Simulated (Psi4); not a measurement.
## Run report: GeBNH₆, single-point calculation (part 1 of 2)

The run: single-point calculation of GeBNH₆. Method and program: OMP2/6-31G*, RHF (Psi4 1.11).

The geometry comes from this level: PBE0-D4/def2-TZVP.

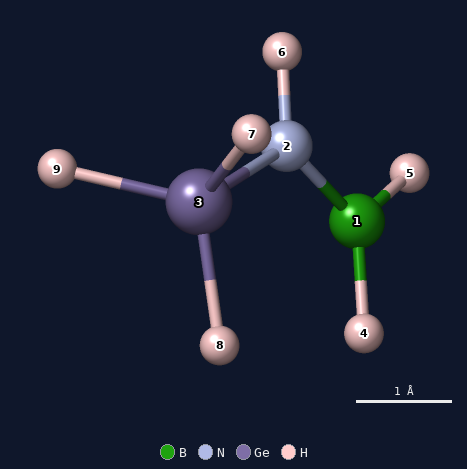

Figure 1. The input geometry (ball-and-stick view, seen at a tilt; atoms are numbered from 1 in the order of the input). Sticks mark near contacts. Bond lengths as drawn: B–H 1.20 Å, B–N 1.39 Å, Ge–H 1.53 to 1.54 Å, Ge–N 1.85 Å and H–N 1.01 Å.

Input file (input.in)
```
memory 2200 MB

molecule {
  0 1
  B
  N 1 r2
  Ge 2 r3 1 a3
  H 1 r4 2 a4 3 d4
  H 1 r5 4 a5 2 d5
  H 2 r6 1 a6 5 d6
  H 3 r7 2 a7 6 d7
  H 3 r8 7 a8 2 d8
  H 3 r9 8 a9 7 d9

  r2 = 1.391923
  r3 = 1.853587
  a3 = 126.22471
  r4 = 1.199334
  a4 = 119.19094
  d4 = -0.01862
  r5 = 1.199186
  a5 = 121.24037
  d5 = 179.9922
  r6 = 1.009785
  a6 = 117.87217
  d6 = -0.01467
  r7 = 1.538344
  a7 = 109.09844
  d7 = -59.52297
  r8 = 1.529696
  a8 = 111.48374
  d8 = 117.29301
  r9 = 1.538234
  a9 = 111.50349
  d9 = -122.22673
  symmetry c1
  no_reorient
  no_com
}

set {
  basis           6-31G*
  puream          true
  e_convergence   1e-09
  d_convergence   1e-08
  scf_type        pk
  num_frozen_docc 11
}

E, wfn = energy("omp2", return_wfn=True)
print_variables()
```

Machine: 1 thread of AMD EPYC (Zen 5), 32 GiB of memory available, shared host.

Launch command:
```bash
psi4 -i input.in -o input.out -n 1
```

Log
```
Psi4 1.11 release

   => Loading Basis Set <=

    Name: 6-31G*
    Role: ORBITAL
    Keyword: BASIS

         ---------------------------------------------------------
                                   SCF
                              RHF Reference
                        1 Threads,   2098 MiB Core
         ---------------------------------------------------------

  ==> Geometry <==

    Molecular point group: c1
    Full point group: C1

    Geometry (in Angstrom), charge = 0, multiplicity = 1:

       Center              X                  Y                   Z               Mass
    ------------   -----------------  -----------------  -----------------  -----------------
         B           -0.000006361905     1.098557062389    -2.023532077756    11.009305360000
         N           -0.000006361905     1.098557062389    -0.631609077756    14.003074004430
         GE          -0.000006361905    -0.396741813606     0.463774890548    73.921177761000
         H            0.000333898201     0.051539483083    -2.608473199923     1.007825032230
         H           -0.000205739202     2.141566724058    -2.615290363300     1.007825032230
         H            0.000051556368     1.991199741264    -0.159534093541     1.007825032230
         H            1.252860958760    -0.367126525163     1.355934446812     1.007825032230
         H            0.001174225279    -1.613347072902    -0.463500743598     1.007825032230
         H           -1.253590380363    -0.368100877484     1.354769079195     1.007825032230

  Running in c1 symmetry.

  Rotational constants: A =      1.07657  B =      0.13142  C =      0.12251 [cm^-1]
  Rotational constants: A =  32274.76133  B =   3939.92502  C =   3672.85504 [MHz]
  Nuclear repulsion =  177.534477274152806

  Charge       = 0
  Multiplicity = 1
  Electrons    = 50
  Nalpha       = 25
  Nbeta        = 25

  ==> Algorithm <==

  SCF Algorithm Type is PK.
  DIIS enabled.
  MOM disabled.
  Fractional occupation disabled.
  Guess Type is SAD.
  Energy threshold   = 1.00e-09
  Density threshold  = 1.00e-08
  Integral threshold = 1.00e-12

  ==> Primary Basis <==

  Basis Set: 6-31G*
    Blend: 6-31G*
    Number of shells: 36
    Number of basis functions: 72
    Number of Cartesian functions: 77
    Spherical Harmonics?: true
    Max angular momentum: 2

  ==> Integral Setup <==

  Using in-core PK algorithm.
   Calculation information:
      Number of atoms:                   9
      Number of AO shells:              36
      Number of primitives:             97
      Number of atomic orbitals:        77
      Number of basis functions:        72

      Integral cutoff                 1.00e-12
      Number of threads:                 1

  Performing in-core PK
  Using 6909012 doubles for integral storage.
  We computed 208779 shell quartets total.
  Whereas there are 222111 unique shell quartets.

  ==> DiskJK: Disk-Based J/K Matrices <==

    J tasked:                  Yes
    K tasked:                  Yes
    wK tasked:                  No
    Memory [MiB]:             1573
    Schwarz Cutoff:          1E-12

  Minimum eigenvalue in the overlap matrix is 1.3723602765E-02.
  Reciprocal condition number of the overlap matrix is 2.8985911897E-03.
    Using symmetric orthogonalization.

  ==> Pre-Iterations <==

  SCF Guess: Superposition of Atomic Densities via on-the-fly atomic UHF (no occupation information).

   -------------------------
    Irrep   Nso     Nmo
   -------------------------
     A         72      72
   -------------------------
    Total      72      72
   -------------------------

  ==> Iterations <==

                        Total Energy        Delta E     RMS |[F,P]|

   @RHF iter SAD: -2153.16665311981069   -2.15317e+03   0.00000e+00
   @RHF iter   1: -2156.62203547404215   -3.45538e+00   3.20702e-02 DIIS/ADIIS
   @RHF iter   2: -2157.23168709366519   -6.09652e-01   2.50968e-02 DIIS/ADIIS
   @RHF iter   3: -2157.71766623767644   -4.85979e-01   2.23868e-03 DIIS/ADIIS
   @RHF iter   4: -2157.72357449258288   -5.90825e-03   2.23810e-04 DIIS/ADIIS
   @RHF iter   5: -2157.72377268420769   -1.98192e-04   7.26214e-05 DIIS
   @RHF iter   6: -2157.72379450293420   -2.18187e-05   2.52776e-05 DIIS
   @RHF iter   7: -2157.72379769207828   -3.18914e-06   5.64594e-06 DIIS
   @RHF iter   8: -2157.72379792657875   -2.34500e-07   1.19820e-06 DIIS
   @RHF iter   9: -2157.72379793521532   -8.63656e-09   2.09213e-07 DIIS
   @RHF iter  10: -2157.72379793547452   -2.59206e-10   6.05021e-08 DIIS
   @RHF iter  11: -2157.72379793550908   -3.45608e-11   1.85842e-08 DIIS
   @RHF iter  12: -2157.72379793551272   -3.63798e-12   4.22706e-09 DIIS
  Energy and wave function converged.

  ==> Post-Iterations <==

    Orbital Energies [Eh]
    ---------------------

    Doubly Occupied:

       1A   -405.257221     2A    -52.193061     3A    -46.283255
       4A    -46.283158     5A    -46.283080     6A    -15.550588
       7A     -7.578224     8A     -7.220804     9A     -5.195798
      10A     -5.195079    11A     -5.194760    12A     -1.650770
      13A     -1.648212    14A     -1.647902    15A     -1.644095
      16A     -1.643625    17A     -1.136678    18A     -0.743835
      19A     -0.703694    20A     -0.587695    21A     -0.523735
      22A     -0.498774    23A     -0.478145    24A     -0.442135
      25A     -0.413351

    Virtual:

      26A      0.127552    27A      0.165686    28A      0.173390
      29A      0.189060    30A      0.220792    31A      0.253090
      32A      0.296753    33A      0.318273    34A      0.332346
      35A      0.364263    36A      0.383114    37A      0.404949
      38A      0.444842    39A      0.578065    40A      0.626782
      41A      0.649398    42A      0.712097    43A      0.731554
      44A      0.764438    45A      0.792829    46A      0.920293
      47A      1.005327    48A      1.095825    49A      1.124947
      50A      1.176200    51A      1.242156    52A      1.262819
      53A      1.347233    54A      1.380796    55A      1.401259
      56A      1.506582    57A      1.509170    58A      1.546230
      59A      1.578558    60A      1.902491    61A      2.118713
      62A      2.143894    63A      2.192168    64A      2.499472
      65A      2.560585    66A      2.789899    67A      2.960921
      68A      3.800428    69A      3.840063    70A      3.918229
      71A      3.922786    72A      3.957934

    Final Occupation by Irrep:
              A
    DOCC [    25 ]
    NA   [    25 ]
    NB   [    25 ]

  @RHF Final Energy: -2157.72379793551272

   => Energetics <=

    Nuclear Repulsion Energy =            177.5344772741528061
    One-Electron Energy =               -3358.5211997965411683
    Two-Electron Energy =                1023.2629245868756698
    Total Energy =                      -2157.7237979355127209

Computation Completed

Properties will be evaluated at   0.000000,   0.000000,   0.000000 [a0]

Properties computed using the SCF density matrix

 Multipole Moments:

 ------------------------------------------------------------------------------------
     Multipole            Electronic (a.u.)      Nuclear  (a.u.)        Total (a.u.)
 ------------------------------------------------------------------------------------

 L = 1.  Multiply by 2.5417464519 to convert [e a0] to [Debye]
 Dipole X            :         -0.0008746            0.0006512           -0.0002234
 Dipole Y            :         -4.3579196            4.3892256            0.0313060
 Dipole Z            :          5.9931037           -5.3559039            0.6371998
 Magnitude           :                                                    0.6379684

 ------------------------------------------------------------------------------------

	total time  =          1 seconds =       0.02 minutes
  Constructing Basis Sets for DFOCC...

   => Loading Basis Set <=

    Name: (6-31G* AUX)
    Role: JKFIT
    Keyword: DF_BASIS_SCF

   => Loading Basis Set <=

    Name: (6-31G* AUX)
    Role: RIFIT
    Keyword: DF_BASIS_CC

  Module DFOCC Options:
  ----------------------------------------------------------------------------
  ACTIVE                        => (empty)
  BASIS_RELATIVISTIC            => (empty)
  BENCH                         => (empty)
  CC_DIIS_MAX_VECS              => (empty)
  CC_DIIS_MIN_VECS              => (empty)
  CC_LAMBDA                     => (empty)
  CC_MAXITER                    => (empty)
  CC_TYPE                       => (empty)
  CHOLESKY                      => FALSE           !
  CHOLESKY_TOLERANCE            => (empty)
  CI_TYPE                       => (empty)
  COMPUT_S2                     => (empty)
  CUBEPROP_BASIS_FUNCTIONS      => (empty)
  CUBEPROP_FILEPATH             => (empty)
  CUBEPROP_ISOCONTOUR_THRESHOLD => (empty)
  CUBEPROP_ORBITALS             => (empty)
  CUBEPROP_TASKS                => (empty)
  CUBIC_BASIS_TOLERANCE         => (empty)
  CUBIC_BLOCK_MAX_POINTS        => (empty)
  CUBIC_GRID_OVERAGE            => (empty)
  CUBIC_GRID_SPACING            => (empty)
  CUTOFF                        => (empty)
  DDX                           => (empty)
  DEBUG                         => (empty)
  DERTYPE                       => (empty)
  DF_BASIS_CC                   => (empty)
  DIE_IF_NOT_CONVERGED          => (empty)
  DKH_ORDER                     => (empty)
  DOCC                          => (empty)
  DO_DIIS                       => (empty)
  DO_LEVEL_SHIFT                => (empty)
  DO_SCS                        => FALSE           !
  DO_SOS                        => FALSE           !
  E3_SCALE                      => (empty)
  EKT_IP                        => (empty)
  EXTERNAL_POTENTIAL_SYMMETRY   => (empty)
  E_CONVERGENCE                 => 1e-09           !
  FREEZE_CORE                   => (empty)
  FREEZE_CORE_POLICY            => (empty)
  FROZEN_DOCC                   => (empty)
  FROZEN_UOCC                   => (empty)
  HESS_TYPE                     => (empty)
  INTEGRAL_CUTOFF               => (empty)
  INTEGRAL_PACKAGE              => (empty)
  LEVEL_SHIFT                   => (empty)
  LINEQ_SOLVER                  => (empty)
  LITERAL_CFOUR                 => (empty)
  LS_THC_BASIS_TOLERANCE        => (empty)
  LS_THC_DF                     => (empty)
  LS_THC_PRUNING_SCHEME         => (empty)
  LS_THC_RADIAL_POINTS          => (empty)
  LS_THC_SPHERICAL_POINTS       => (empty)
  LS_THC_S_EPSILON              => (empty)
  LS_THC_WEIGHTS_TOLERANCE      => (empty)
  MAT_NUM_COLUMN_PRINT          => (empty)
  MAX_MOGRAD_CONVERGENCE        => (empty)
  MAX_RADIAL_MOMENT             => (empty)
  MBIS_D_CONVERGENCE            => (empty)
  MBIS_MAXITER                  => (empty)
  MBIS_PRUNING_SCHEME           => (empty)
  MBIS_RADIAL_POINTS            => (empty)
  MBIS_SPHERICAL_POINTS         => (empty)
  MOLDEN_WITH_VIRTUAL           => (empty)
  MOLDEN_WRITE                  => (empty)
  MO_DIIS_NUM_VECS              => (empty)
  MO_MAXITER                    => (empty)
```

Run time: the Psi4 run behind this (9 atoms in its input) took 15 s (wall time) on one thread of AMD EPYC 9R45 (Zen 5). The machine was shared with other jobs, which can slow a run.
